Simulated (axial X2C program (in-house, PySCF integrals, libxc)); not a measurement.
**Run report: IrN⁻, relativistic diatomic calculation**

- system: IrN⁻, single determinant with M_S = 1/2 and |Λ| = 1.
- method: HF, spin-free X2C-1e, Ir dyall-acv3z, N dyall-av3z (cores contracted) (axial X2C program (in-house, PySCF integrals, libxc))

## The input
```
{"zs": [77, 7], "q": -1, "bas": ["dyall-acv3z", "dyall-av3z"], "levels": ["PBE0", "HF", "PW91"], "cc": true, "r0": 1.75, "thr": -2.0, "nmax": 90, "npts": 10, "nst": 2, "ntry": 6}
```

The line is the task of a batch: nuclear charges, charge, bases, the levels to run, a first guess of the distance and further settings. This report covers HF without spin-orbit coupling. The log is that of the reference distance 1.636 Å.

The run was one of a batch that the task file lists, launched with:
```bash
python <driver script> task.json out
```

## Log
```
spin-free X2C-1e  HF
basis functions 244  fitting functions 1216  grid points 5074
iter        total energy     max residual
   1     -17878.546560092     1.21e+00
   2     -17878.590477705     1.49e-02
   3     -17878.592757919     1.28e-02
   4     -17878.593743748     3.44e-03
   5     -17878.594153524     4.41e-03
   6     -17878.594418000     1.74e-03
   7     -17878.594764690     1.49e-03
   8     -17878.594997584     9.08e-04
   9     -17878.595305830     8.02e-04
  10     -17878.595474968     6.22e-04
  11     -17878.595633532     5.64e-04
  12     -17878.595825404     3.90e-04
  13     -17878.595854959     4.67e-04
  14     -17878.595863089     4.96e-04
  15     -17878.595858581     4.73e-04
  16     -17878.595842788     3.11e-04
  17     -17878.595834591     1.48e-04
  18     -17878.595835349     7.61e-05
  19     -17878.595835553     6.22e-05
  20     -17878.595835716     3.27e-05
  21     -17878.595835822     3.55e-05
  22     -17878.595835902     1.25e-05
  23     -17878.595835912     3.06e-06
  24     -17878.595835913     7.92e-07
converged
one-electron -24891.01848834  Coulomb 7192.28545993  exact exchange -354.20664411  xc functional 0.00000000  nuclear repulsion 174.34383661
correlated 15  virtual 307  natural virtual 90  E(MP2) -0.634427461  MP2 remainder -0.056067095
iter   CCSD correlation   residual
   1     -0.465715521   3.90e-01
   2     -0.510690212   2.18e-01
   3     -0.517264283   5.69e-02
   4     -0.519834506   3.29e-02
   5     -0.520731965   1.47e-02
   6     -0.520990856   6.83e-03
   7     -0.520916319   3.09e-03
   8     -0.520976032   1.10e-03
   9     -0.521004658   4.85e-04
  10     -0.520984762   2.16e-04
  11     -0.520996573   1.09e-04
  12     -0.520993363   4.71e-05
  13     -0.520993099   1.84e-05
  14     -0.520992809   8.21e-06
  15     -0.520992551   4.32e-06
  16     -0.520992551   2.25e-06
(T) -0.03486457922443803  T1 0.0692  D1 0.1860  max T2 0.080
```

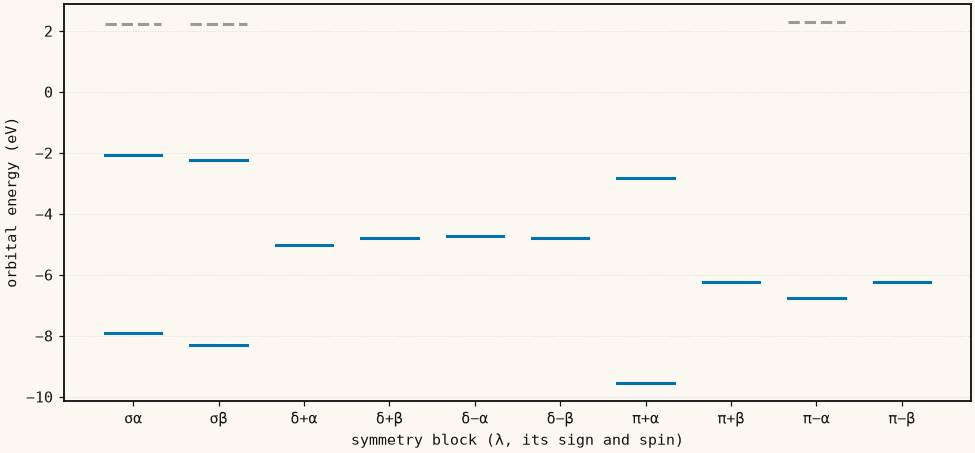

Fig. 1: Orbital energies near the frontier at 1.64 Å, filled (solid) and empty (dashed); a label such as π−α means λ = −1 and α spin. The highest filled orbital (σα; 58 % Ir s, 16 % Ir p) lies at −2.07 eV, the lowest empty one (σα; 99 % Ir p) at 2.23 eV.

## Outcome

- outcome: not converged in a step after the SCF shown
- largest ⟨S²⟩ along the curve: 1.07
- hardware: 1 thread of Intel Xeon (Emerald Rapids), 12 GiB of memory available, shared host
- wall time: 3.7 s

## Diagnosis

The SCF whose log is shown converged, but a later step did not. The run therefore gave no full result. Hartree–Fock lacks correlation, so it usually binds too weakly. ⟨S²⟩ reaches 1.07 where a pure state of this multiplicity has 0.75, so the determinant is spin-contaminated.
